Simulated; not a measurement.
Single-point calculation, with input and output: GdGa2

- system: GdGa2 (P6/mmm, 3 atoms in the cell)
- method: DFT PBE+U, scalar-relativistic, plane waves, PAW, Ueff = 6 eV on Gd f, spin-polarised

It belongs to a series of runs on one base structure; here: coarse mesh, to find the state of the open shells. Figures and captions count atoms from 1; the log counts them from 0 in places.

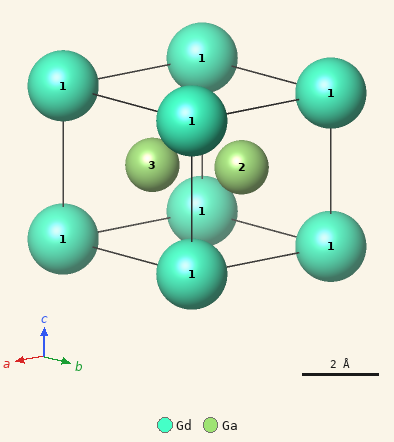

Figure 1. The structure (spheres-only view of the cell of the calculation, seen at an oblique angle; atoms are numbered from 1 in the order of the input). An atom can appear more than once, as a periodic image.

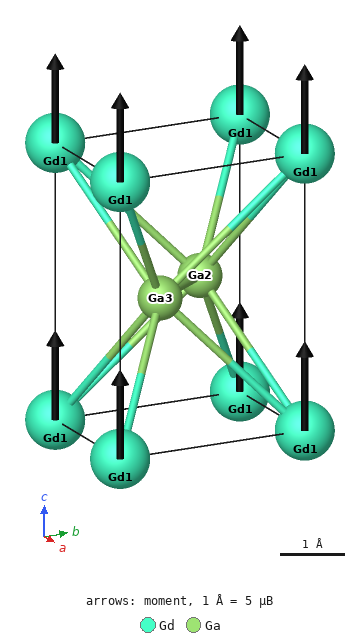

Figure 2. Magnetic moments of the sites as black arrows (ball-and-stick view of the cell of the calculation, seen slightly off an axis; atoms are numbered from 1 in the order of the input); small moments hardly show. The run is collinear, so the axis drawn is arbitrary. Site moments: Gd1 (7.15 μB). They are counted near the atoms and needn't add up to the moment of the cell.

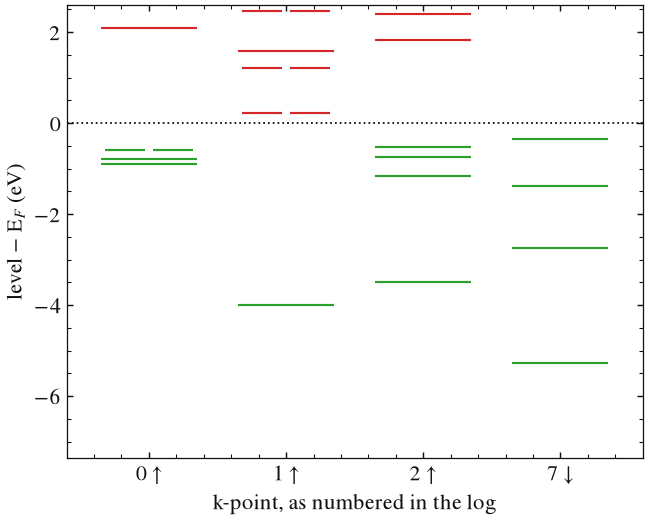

Figure 3. Kohn–Sham levels near the Fermi level (dotted) at the few k-points that the log prints; levels within 0.02 eV of each other stand side by side. The system is metallic on the full mesh.

The input that produced these results follows, with the program's output.

## Input
```yaml
crystal:
  lattice:
    - [4.0844300106, 0.0, 0.0]
    - [-2.0422150053, 3.5372201492, 0.0]
    - [0.0, 0.0, 4.4224658653]
  atoms:
    - { symbol: Gd, position: [0.0, 0.0, 0.0], spin: 7.0 }
    - { symbol: Ga, position: [0.3333333333, 0.6666666667, 0.5] }
    - { symbol: Ga, position: [0.6666666667, 0.3333333333, 0.5] }
basis:
  ecutwfc: 420
  ecutrho_ratio: 4
kpoints:
  mp_grid: { grid: [4, 4, 3] }
hamiltonian:
  xc: pbe
  hubbard: { sites: [{ species: Gd, l: f, u_eff: 6.0 }] }
scf:
  occupations: { method: gaussian, width: 0.05 }
output:
  forces: true
  stress: true
  eigenvalues: true
  populations: true
  hubbard: { sites: [{ species: Gd, l: f }] }
magnetization:
  spin_polarized: true
```

Command:
```bash
dft run input.yaml --threads 8 --pin off --max-ram 15360MiB --backend cpu --events-out ev --progress --plain --runs-dir out
```

## Log
```
Gd: projections on atomic orbitals take those of the free atom [Kr 4d10] 4f7 5s2 5p6 5d1 6s2, of charge +0.00 (hamiltonian.pseudopotentials.projection_atoms); the dataset's partial waves leave at most 2.5e-4 of an orbital's norm unspanned inside its sphere
Ga: projections on atomic orbitals take those of the free atom [Ar] 3d10 4s2 4p1, of charge +0.00 (hamiltonian.pseudopotentials.projection_atoms); the dataset's partial waves leave at most 1.1e-6 of an orbital's norm unspanned inside its sphere
Engine: dft, aarch64-unknown-linux-gnu
Pseudopotentials: kind: paw
Pseudopotential: Gd, paw, valence charge 18, recommended cutoff 420 eV (normal), Gd.paw
Pseudopotential: Ga, paw, valence charge 13, recommended cutoff 420 eV (normal), Ga.paw
Functional definition: PBE
  parameter kappa = 0.804
  parameter beta = 0.06672455060314922
  exchange = pbe_x(kappa = kappa, mu = beta*pi^2/3)
  correlation = pbe_c(beta = beta)
Crystal: 3 atoms, lattice volume = 63.894 Å³
Basis set: ecut = 420 eV, 1215 PW (Γ), exchange–correlation on 60×60×60 points (8 copies of the dense FFT grid, shifted against one another)
Bands: 31, of which v1, the nominal top of the filled ones, is band 22 counted from 1 (21 counted from 0)
Symmetry: 24 space group operations
Space group: P6/mmm (ITA 191), of the structure as read, at distance tolerance 4.0e-5 Å
Magnetic group: BNS 191.233 (UNI 1463), of the structure as read, at distance tolerance 4.0e-5 Å
k-points: 8 of 48
Non-local potential: Gd, projectors of the file, l = 0: 3, l = 1: 2, l = 2: 2, l = 3: 3
Non-local potential: Ga, projectors of the file, l = 0: 2, l = 1: 2, l = 2: 3, l = 3: 1
PAW form: soft (Blöchl's): semilocal exchange-correlation on the pseudo side does not see the compensation charge
PAW one-centre angular grid: Gd, 590 points (default); XC on 64 Gauss nodes
PAW one-centre angular grid: Ga, 590 points (default); XC on 64 Gauss nodes
Initial density: superposition of atomic densities (chi_scale 0.1, normalization cell, long waves kept (reshape's long-wave potential 0.00 eV rms))
Starting moments: Σ|m| = 7 μB on 1 of 3 sites
Initial wavefunctions: pseudopotential atomic-orbital guess
Functional: x = pbe(κ = 0.804, μ = 0.2195149727645171), c = pbe(β = 0.06672455060314922)
SCF iter   1: F=—  HF=-16899.209264 eV  |F-HF|=—  |Δ(HF+E_count)|=         —  Δρ=4.38e-2 (↑2.67e-2 ↓4.38e-2)  dr2=1.50e0  dr2_m=3.17e-1  M=7.196 μB ∫|m|=7.260 μB  β_m=0.30  ethr=3.10e-3  ⟨swp⟩=5.9  Hψ=1955  notcnv=0
Mixer restart at iter 1: flushing history
preconditioner: auto → Resta (q_TF=auto, 2.564 Å⁻¹)  ε∞=5.8  [insulator: Δε(μ)=0.243 eV  Ē_g=13.781 eV  σ=0.050 eV  W_gap=0.61  n_scr=20 (ndim 8)  ℏωp=30.1 eV  f_vac=0.000  D(μ)=3.81/eV (n_scr^D=28)  ε∞_Penn≈5.8]
spin=Collinear: Resta preconditioning applied to the charge; magnetization (m = ρ↑ − ρ↓) channel mixes plain (no charge-response kernel on spin).
SCF iter   2: F=—  HF=-16899.262860 eV  |F-HF|=—  |Δ(HF+E_count)|=   5.36e-2  Δρ=3.29e-2 (↑1.67e-2 ↓3.29e-2)  dr2=6.06e-1  dr2_m=2.21e-1  M=7.239 μB ∫|m|=7.311 μB  β_m=0.61  ethr=3.10e-3  ⟨swp⟩=2.1  Hψ=1015  notcnv=0  defer=30
SCF iter   3: F=—  HF=-16899.912588 eV  |F-HF|=—  |Δ(HF+E_count)|=   6.50e-1  Δρ=9.78e-3 (↑7.03e-3 ↓9.78e-3)  dr2=1.03e-1  dr2_m=1.36e-2  M=7.248 μB ∫|m|=7.375 μB  β_m=0.60  ethr=1.38e-3  ⟨swp⟩=2.7  Hψ=980  notcnv=0  defer=31
SCF iter   4: F=—  HF=-16899.859540 eV  |F-HF|=—  |Δ(HF+E_count)|=   5.30e-2  Δρ=2.95e-3 (↑2.51e-3 ↓2.95e-3)  dr2=4.33e-3  dr2_m=2.24e-3  M=7.249 μB ∫|m|=7.387 μB  β_m=0.62  ethr=2.33e-4  ⟨swp⟩=2.8  Hψ=1029  notcnv=0  defer=29
SCF iter   5: F=—  HF=-16899.870994 eV  |F-HF|=—  |Δ(HF+E_count)|=   1.15e-2  Δρ=9.72e-4 (↑9.72e-4 ↓9.72e-4)  dr2=1.25e-3  dr2_m=2.65e-5  M=7.249 μB ∫|m|=7.386 μB  β_m=0.81  ethr=9.85e-6  ⟨swp⟩=2.1  Hψ=895  notcnv=0  defer=29
SCF iter   6: F=—  HF=-16899.871535 eV  |F-HF|=—  |Δ(HF+E_count)|=   5.41e-4  Δρ=1.58e-4 (↑1.58e-4 ↓1.48e-4)  dr2=3.70e-5  dr2_m=5.47e-7  M=7.249 μB ∫|m|=7.389 μB  β_m=0.90  ethr=2.85e-6  ⟨swp⟩=2.1  Hψ=924  notcnv=0  defer=29
SCF iter   7: F=—  HF=-16899.871542 eV  |F-HF|=—  |Δ(HF+E_count)|=   7.76e-6  Δρ=5.51e-5 (↑2.27e-5 ↓5.51e-5)  dr2=3.05e-6  dr2_m=2.87e-7  M=7.249 μB ∫|m|=7.390 μB  β_m=0.88  ethr=8.42e-8  ⟨swp⟩=2.0  Hψ=845  notcnv=0  defer=29
SCF iter   8: F=—  HF=-16899.871543 eV  |F-HF|=—  |Δ(HF+E_count)|=   9.88e-7  Δρ=1.70e-5 (↑1.70e-5 ↓1.19e-5)  dr2=4.58e-7  dr2_m=2.71e-8  M=7.249 μB ∫|m|=7.390 μB  β_m=0.92  ethr=6.92e-9  ⟨swp⟩=2.0  Hψ=846  notcnv=0  defer=29
SCF iter   9: F=-16899.871543 eV  HF=-16899.871543 eV  |F-HF|=2.11e-9  |Δ(HF+E_count)|=   3.28e-8  Δρ=4.30e-6 (↑4.25e-6 ↓4.30e-6)  dr2=3.45e-8  dr2_m=5.28e-9  M=7.249 μB ∫|m|=7.390 μB  ethr=2.27e-10  ⟨swp⟩=8.9  Hψ=2519  notcnv=0
SCF 1 converged in 9 iterations: F = -16899.871543 eV  dr2 = 3.45e-8
  greatest PAW one-centre occupation: 0.998 electrons in one spin orbital (limit 2), on the Gd atom at site 0 (counted from 0), in its partial waves of l = 0
SCF converged after 9 iterations
Magnetization: 7.2491 μB (25.6245 up, 18.3755 down)
Absolute magnetization: 7.3855 μB (∫|ρ↑−ρ↓|, with the PAW one-centre terms)
Spin contamination: 0.0133 ħ² per cell (⟨S²⟩ above its minimum at these occupations)
Per-site moments (μB) at R_I (Å): [(7.147540713723215, 1.3334924481011263), (-0.018486661144526677, 0.9727355410243825), (-0.018486661144526705, 0.9727355410243825)]
Free energy (F): -16899.871543 eV
Harris-Foulkes:  -16899.871543 eV  (|F-HF|=2.11e-9)
Internal energy: -16899.867968 eV  (E = F + TS)
E sigma→0 (E₀):  -16899.869756 eV
Entropy (-TS):   -0.003575 eV (-1.192 meV/atom)
Fermi energy:    12.049258 eV
--- Per-component energies (eV) ---
  E_band       = -69.439738
  E_kinetic    = 638.433563
  E_local      = -5640.762067  (includes V_loc(G=0)·N_el)
  E_nonlocal   = 1128.726030
  E_hartree    = 2555.982255
  E_xc         = -375.124380
  E_vxc        = -373.712088  (∫ρ·V_xc dr)
  E_hubbard    = 0.051321  (on-site DFT+U / exact-exchange correction)
  E_vhub       = -20.927924  (the Hubbard potential's part of the band-sum identity)
  E_paw        = -10419.004159  (= ΣΔE_a)
  E_vpaw       = -913.168898  (= ΣTr[D̂ρ^β])
  E_aug_tail   = -0.000233  (compensation charges beyond the density's cutoff)
  E_ewald      = -4788.170299
  E_smearing   = -0.003575  (= −TS)
  E_closure    = 0.000000  (closes the sum)
  Σ components = -16899.871543   (vs F -16899.871543, Δ=0.00e0)
--- Forces (eV/Å), atoms counted from 1 ---
  atom   1  Gd    -0.00000000     0.00000000     0.00000000
  atom   2  Ga    -0.00000000    -0.00000000     0.00000000
  atom   3  Ga    -0.00000000     0.00000000     0.00000000
  max |Σ_I F_I| component: 5.55e-17 eV/Å
--- Stress (GPa, compression-positive) ---
        6.521226       0.000000       0.000000
        0.000000       6.521226       0.000000
        0.000000       0.000000      -3.626949
  P = ⅓ Tr σ = 3.1385 GPa (31.385 kbar)
--- Band table (eV; the first three rows and the last of 16) ---
  k-point 0 ↑: bands = ["-33.4404", "-10.8324", "-10.6792", "-10.6792", "-2.7915", "-2.6937", "-2.6937", "-2.6350", "-2.6350", "-2.4718", "-2.4718", "-2.3088", "-2.3088", "-2.2507", "2.0850", "3.8086", "3.8140", "3.8258", "3.8258", "3.8346", "3.8346", "3.8733", "11.1516", "11.2626", "11.4526", "11.4526", "14.1420", "14.7182", "14.7182", "16.3205", "16.3548"]
  k-point 1 ↑: bands = ["-33.4394", "-10.8865", "-10.6758", "-10.6758", "-2.7827", "-2.6933", "-2.6933", "-2.6386", "-2.6386", "-2.4780", "-2.4780", "-2.3030", "-2.3030", "-2.2441", "2.7251", "3.8104", "3.8157", "3.8252", "3.8252", "3.8342", "3.8342", "3.8733", "8.0546", "12.2780", "12.2780", "13.2616", "13.2616", "13.6380", "14.5023", "14.5023", "14.6854"]
  k-point 2 ↑: bands = ["-33.4367", "-10.8217", "-10.7625", "-10.6983", "-2.8603", "-2.8310", "-2.7385", "-2.6597", "-2.6104", "-2.3502", "-2.3381", "-2.2945", "-2.2863", "-2.2328", "2.8613", "3.8172", "3.8204", "3.8269", "3.8326", "3.8333", "3.8418", "3.8543", "8.5591", "10.8793", "11.2973", "11.5235", "13.8737", "14.4429", "15.1802", "15.4665", "15.5816"]
  k-point 7 ↓: bands = ["-30.2898", "-8.5609", "-8.5200", "-8.4403", "-3.0080", "-2.8124", "-2.7491", "-2.6956", "-2.5468", "-2.4200", "-2.3033", "-2.2883", "-2.2622", "-2.0915", "4.5130", "6.7771", "9.2926", "10.6706", "11.6938", "14.8550", "14.9994", "15.0522", "15.0854", "15.1243", "15.1386", "15.1874", "15.7908", "16.0946", "16.1682", "17.2916", "17.7934"]
Occupation matrices written to [file]
--- Löwdin populations: 3 sites ---
  site symbol       q [e]    m [muB]
     0     Gd     17.3276     7.3323
     1     Ga     13.3190    -0.0423
     2     Ga     13.3190    -0.0423
  spilling = 0.000785 (of n_electrons = 44.000000)
--- Occupation matrices: 1 shell (run DFT+U table (all-electron-ortho-atomic); ε = 2.64e-3) ---
  Gd0 f_4F: site group D6h (6/mmm)
  Gd0 f_4F up     Tr n = 6.9965  λ = 0.999 0.999 1.000 1.000 1.000 1.000 1.000  [7× z3 0.14 E1u(0.29)]
  Gd0 f_4F dn     Tr n = 0.0137  λ = 0.001 0.001 0.002 0.002 0.002 0.002 0.002  [7× z3 0.14 E1u(0.29)]
  Tr n, λ and their labels are of the run-group-symmetrised matrices; stabiliser: 24 of 48 elements of G0×{1,Θ} (closed), max defect 5.6e-15 at τ = 5.6e-4
```

## File populations.tsv
```
# site	symbol	l	j	q_up	q_dn
# orbitals = lowdin
# n_electrons = 44.000000
# spilling = 0.000785
# projection_atom_Gd: [Kr 4d10] 4f7 5s2 5p6 5d1 6s2
# projection_atom_Ga: [Ar] 3d10 4s2 4p1
0	Gd	0_5S	-	0.974072	0.977370
0	Gd	0_6S	-	0.155394	0.135513
0	Gd	1_5P	-	2.989921	2.984371
0	Gd	2_5D	-	1.212914	0.883798
0	Gd	3_4F	-	6.997650	0.016564
1	Ga	0_4S	-	0.484376	0.496005
1	Ga	1_4P	-	1.167515	1.198878
1	Ga	2_3D	-	4.986439	4.985737
2	Ga	0_4S	-	0.484376	0.496005
2	Ga	1_4P	-	1.167515	1.198878
2	Ga	2_3D	-	4.986439	4.985737
```

## Key numbers

| quantity | value |
| --- | --- |
| outcome | converged |
| space group (tolerance 0.01 Å) | P6/mmm (191) |
| electrons treated | 44 |
| free energy | −16899.8715 eV |
| Fermi energy | 12.049 eV |
| gap on the k-point mesh | none (metallic) |
| net moment of the cell | 7.25 μB |
| integrated absolute moment | 7.39 μB |
| pressure | 3.14 GPa |
| largest force (length of the vector) | under 0.001 eV/Å |
| hardware | 8 threads of Arm Neoverse N1, 112 GiB of memory available, shared host |
| wall time | 1.7 s (CPU time 8.7 s) |
| peak memory | 0.43 GiB |

## Notes

DFT+U on an f shell has many self-consistent states, and spin–orbit coupling is left out here.
